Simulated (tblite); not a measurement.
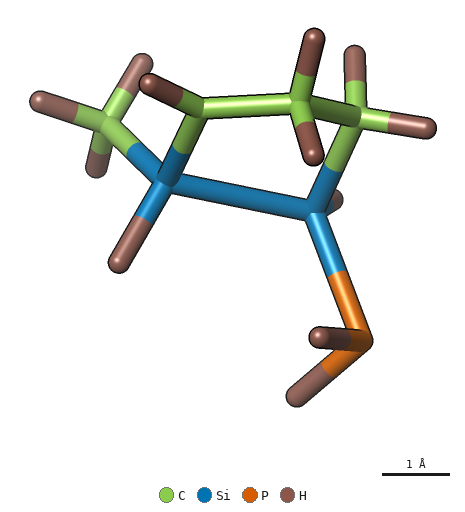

Starting structure of C4H12PSi2 (multiplicity 2). A stick model, seen at a tilt.

Computed with tblite 0.8.0, GFN2-xTB geometry optimisation, gas phase.

```xyz
19

C    -2.4081   -0.5596    1.0492
Si   -0.9239    0.4616    0.7159
C    -0.7822    1.0373   -1.0189
C     0.4391    0.6397   -1.7934
C     0.9768   -0.7438   -1.3291
Si    0.9725   -0.8998    0.5520
P     2.7843    0.0659    1.3882
H    -2.3767   -1.0074    2.0492
H    -3.3196    0.0497    1.0023
H    -2.5312   -1.3671    0.3255
H    -0.7360    1.5724    1.6847
H    -1.4445    1.8336   -1.3609
H     1.2047    1.4043   -1.6403
H     0.2151    0.5967   -2.8588
H     1.9797   -0.8971   -1.7382
H     0.3324   -1.5315   -1.7315
H     0.7901   -2.2935    1.0278
H     2.3009    0.2623    2.7061
H     2.5170    1.3857    0.9627
```

Predict the outcome.

The largest move after the best rigid fit is that of H18, 0.33 Å. Largest moves by element: H 0.33 Å, P 0.20 Å, C 0.13 Å, Si 0.12 Å. Some distances before and after: C1–Si2 1.832 → 1.909 Å, P7–H18 1.417 → 1.382 Å, C5–Si6 1.888 → 1.923 Å, Si6–P7 2.217 → 2.249 Å. Among the angles between lasting bonds that change: P7–Si6–H17 112.9° → 103.9°, Si2–Si6–P7 112.5° → 120.3°, Si2–Si6–H17 115.1° → 122.8°. After 83 geometry steps the energy has fallen by 0.296 eV.

Final geometry:

```xyz
19

C    -2.5409   -0.5658    1.0284
Si   -0.9606    0.4719    0.7668
C    -0.7678    1.0613   -0.9817
C     0.4080    0.6109   -1.7672
C     0.9709   -0.7353   -1.3066
Si    0.9906   -0.8043    0.6147
P     2.9580    0.0485    1.2920
H    -2.6027   -0.9383    2.0459
H    -3.4266    0.0330    0.8412
H    -2.5698   -1.4201    0.3595
H    -1.0145    1.5866    1.7375
H    -1.3472    1.8614   -1.4195
H     1.2009    1.3701   -1.6721
H     0.1594    0.5785   -2.8351
H     1.9535   -0.8940   -1.7496
H     0.3233   -1.5318   -1.6737
H     1.0550   -2.2180    1.0296
H     2.5890    0.1270    2.6211
H     2.6121    1.3678    1.0611
```

After the run, drawn alike:

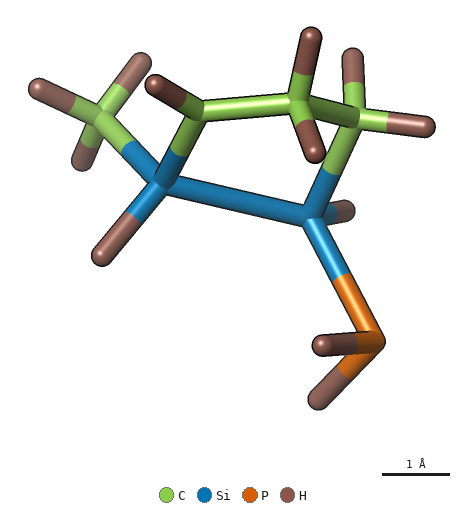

Run time: the GFN2-xTB geometry optimisation behind this (19 atoms in its input) took 0.78 s of wall time on one thread of Arm Neoverse V1, with a peak memory of 0.17 GiB. The host was shared with other jobs.
